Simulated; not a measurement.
**BrGe$_{2}$H$_{3}$ (SMILES [GeH-]1[GeH2][Br+]1): density, localisation and related maps**

```xyz
6

Br    0.8691    0.9500    0.6180
Ge    0.3352   -1.0682   -1.1624
Ge   -0.8586   -0.8025    1.0222
H    -0.3692   -1.4173    2.3592
H    -0.7978   -0.1377   -1.8103
H    -2.1161    0.0461    1.3447
```

Geometry: B3LYP-D3(BJ)/def2-SVP.

These are results of an electronic-structure code, isolated molecule in a Gaussian basis; Kohn-Sham density functional theory, functional PBE0, not measurements.

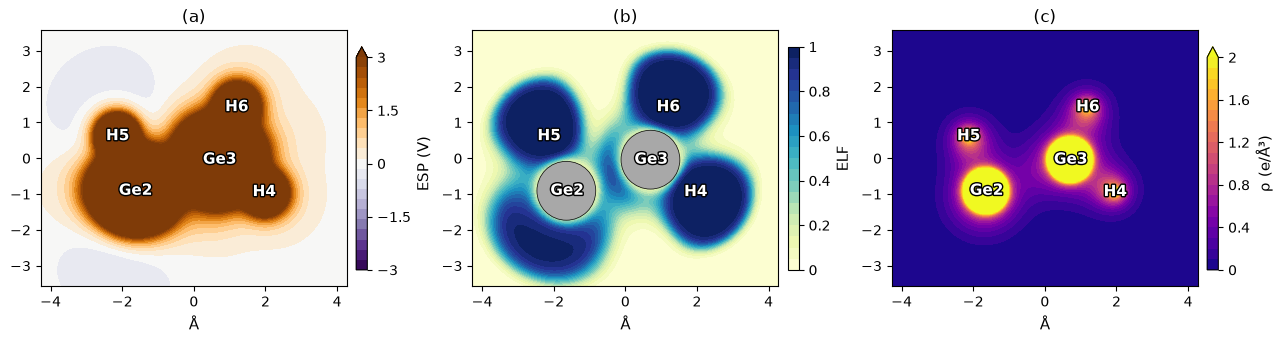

Figure 1. (a) molecular electrostatic potential; (b) ELF; (c) total electron density on the plane of atoms Ge2, Ge3 and H4. Grey discs cover the atomic cores in the ELF map.

**Describe what can be read from this map.**

- Atoms in the plane: Ge and H.
- Ge–Ge (2.50 Å): the density is about 0.47 e/Å³ at the midpoint; the ELF peaks at about 0.80 between the atoms: a shared electron pair.
- Ge–H (1.55 Å): the density is about 1 e/Å³ at the midpoint; the ELF climbs to about 1 towards the hydrogen.
- In this plane, outside the dense part of the molecule, the potential is most negative (−0.4 V) near Br1, which lies off the plane.

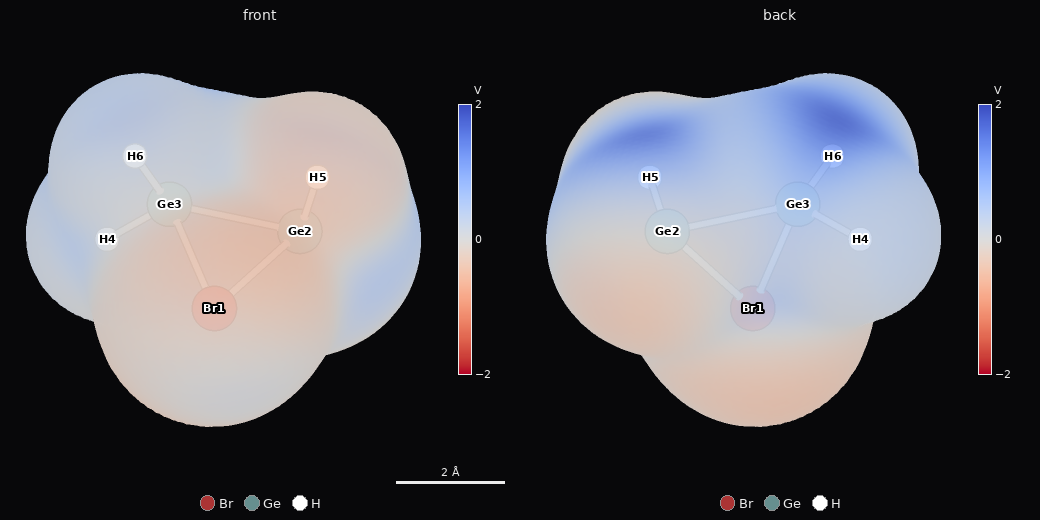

Figure 2. The electrostatic potential painted on the density surface at 0.001 e/bohr³, seen from the front and from behind; red is negative and blue positive.

**Where is the surface potential most negative and most positive?**

The most negative region (about −0.4 V) lies over Br1, the most positive (about +1.6 V) over Ge3.

**What dipole moment does the calculation give?**

Its dipole moment is 1.68 D.

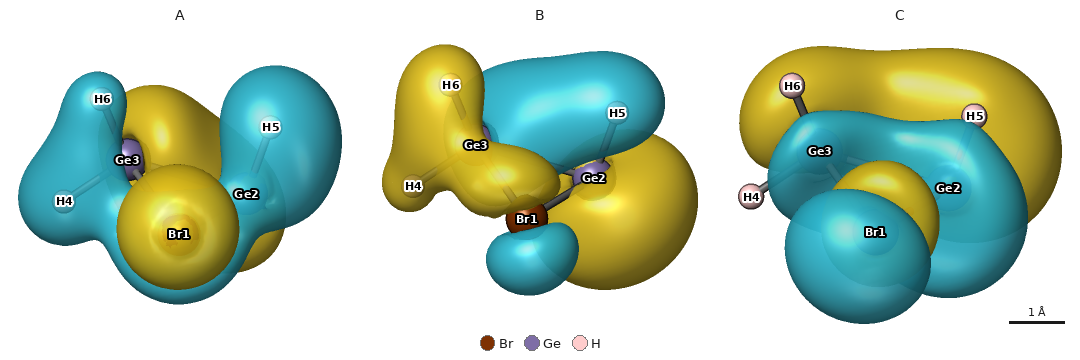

Figure 3. Three frontier orbitals at ±0.06 Å⁻³ᐟ² (yellow and cyan are the two phases), in no order.

**Which picture is the HOMO−1, the HOMO and the LUMO?**

A is the HOMO−1 (−7.78 eV). Its weight (Hirshfeld) is mainly on Ge2 (about 35 %), Ge3 (about 25 %), Br1 (about 20 %) and H5 (about 15 %). B is the HOMO (−6.94 eV). By Hirshfeld shares it lies mainly on Ge2 (about 55 %), Ge3 (about 20 %), H5 (about 10 %) and Br1 (about 10 %). C is the LUMO (−2.10 eV). Its weight (Hirshfeld) is mainly on Ge2 (about 55 %), Br1 (about 25 %) and Ge3 (about 15 %).

**What is the HOMO–LUMO gap?**

4.84 eV between the orbital energies.

Cost: the run behind this (6 atoms in its input) took 9 s of wall time on 2 threads of Intel Xeon Platinum 8259CL (Skylake/Cascade Lake). Launch command: `dft run input.yaml --threads 2 --pin off --max-ram 4350MiB --events-out events.jsonl --progress --plain --runs-dir runs`. The host was shared, and the program was a development build.
